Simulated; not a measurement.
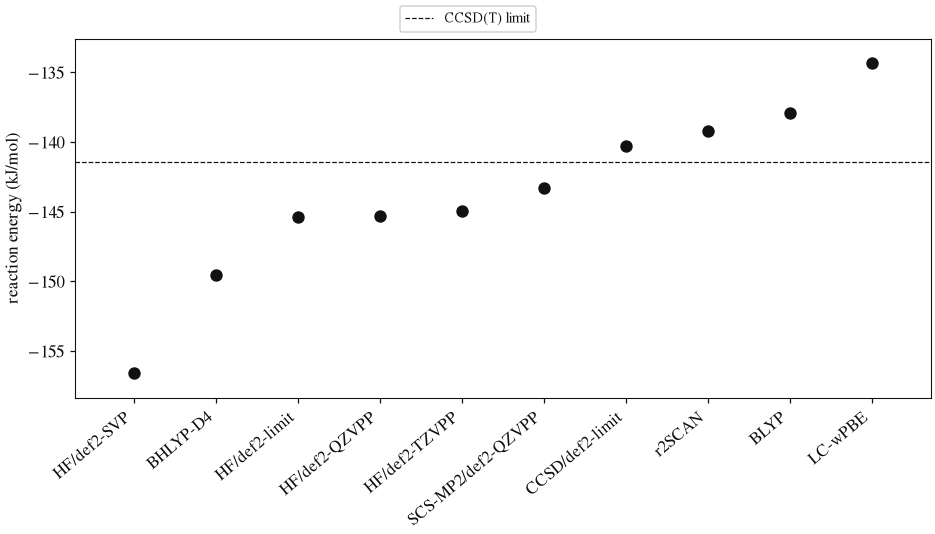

Electronic reaction energy of C₂H₇B (CBC) + Si₂H₆O (O[SiH2][SiH3]) → CH₉BOSi₂ (CBO[SiH2][SiH3]) + CH₄ (C) (SMILES in brackets) at several levels (functionals in def2-TZVPP unless a basis is named), isolated molecules at PBE0-D4 triple-zeta geometries, minima by their frequencies, no zero-point or thermal terms. The line is frozen-core CCSD(T) at the basis limit (MP2 extrapolated from triple and quadruple zeta, plus CCSD(T) less MP2 in a smaller set). No dispersion term is added to r2SCAN, BLYP and LC-wPBE. The distance of HF/def2-SVP and SCS-MP2/def2-QZVPP to the limit includes basis error.

What range do the values span, the line included?

From −156.6 kJ/mol (HF/def2-SVP) to −134.4 kJ/mol (LC-wPBE).

Give the values.

| level | kJ/mol | less CCSD(T) limit |
| --- | --- | --- |
| HF/def2-SVP | −156.6 | −15.2 |
| BHLYP-D4 | −149.6 | −8.1 |
| HF/def2-limit | −145.4 | −4.0 |
| HF/def2-QZVPP | −145.4 | −3.9 |
| HF/def2-TZVPP | −145.0 | −3.5 |
| SCS-MP2/def2-QZVPP | −143.3 | −1.9 |
| CCSD/def2-limit | −140.3 | 1.2 |
| r2SCAN | −139.2 | 2.2 |
| BLYP | −137.9 | 3.5 |
| LC-wPBE | −134.4 | 7.1 |
| CCSD(T) limit | −141.5 | 0.0 |

Caveats: one conformer of each flexible molecule.
